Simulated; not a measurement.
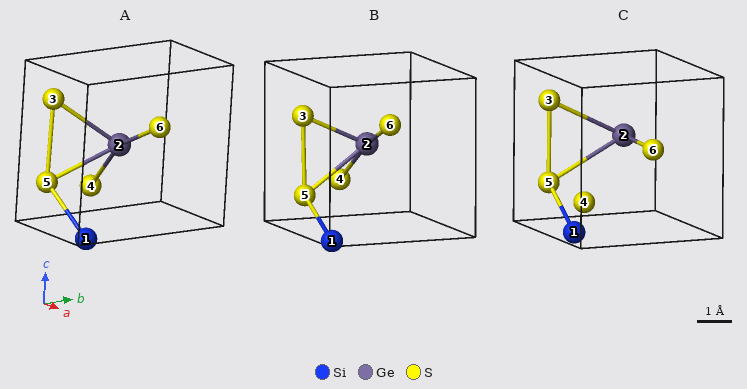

3 geometries from one relaxation of solid SiGeS$_{4}$ (built on the NaHoF4-123 type type), in shuffled order. Style: ball-and-stick. Shown: the cell of the calculation, slightly off an axis.

Case: shaken.

Computed with DFT, PBEsol, plane waves, PAW. (plane-wave cutoff 420 eV; k-point mesh 4 × 4 × 4; occupations fermi dirac; smearing width 0.05 eV; no spin polarisation; cell and atoms relaxed; force threshold 0.01 eV/Å; at most 120 steps)

**Order the frames from highest to lowest energy.**

B, A, C. They are steps 0, 5, 17, at +231 meV per atom, +62.6 meV per atom relative to the last. S6 moves most relative to the cell: 0.83 Å roughly along [1 1 −3]. By element the largest moves are S 0.83 Å, Si 0.45 Å, Ge 0.37 Å. The drawn cell changes as follows: a 4.837 → 5.023 Å (+3.8 %), b 4.799 → 4.680 Å (−2.5 %), c 4.870 → 4.903 Å (+0.7 %), α 90.7° → 90.0°, β 89.6° → 90.0°, γ 90.4° → 90.8°; the volume changes by +2.0 %. Some distances before and after: Si1–S6 2.415 → 3.434 Å, S3–S6 2.907 → 3.608 Å, Ge2–S4 2.831 → 3.521 Å, Ge2–S4 (another image) 2.866 → 3.508 Å. Bond angles that change, for instance: S6–Ge2–S6 135.4° → 172.3°, Ge2–S6–Ge2 135.4° → 172.3°, Si1–S4–S6 58.0° → 90.5°. The space group (tolerance 0.01 Å) goes from P1 (No. 1) to Pm (No. 6). Over 15 accepted moves (17 points after the start) the energy falls by 231 meV per atom. Largest force component: 1.5 eV/Å at the start, 0.0042 eV/Å at the end. Pressure: 2.05 GPa at the start and 0.00 GPa at the end. The line search rejected the trial step at point 13 of the run. At 1 point the geometry stayed and the basis and grid were re-selected for the new cell (energy shift of 0.1 meV per atom at most each time). Cost: 89 s on 2 threads of Arm Neoverse V2, on a shared host, peak memory 0.39 GiB.
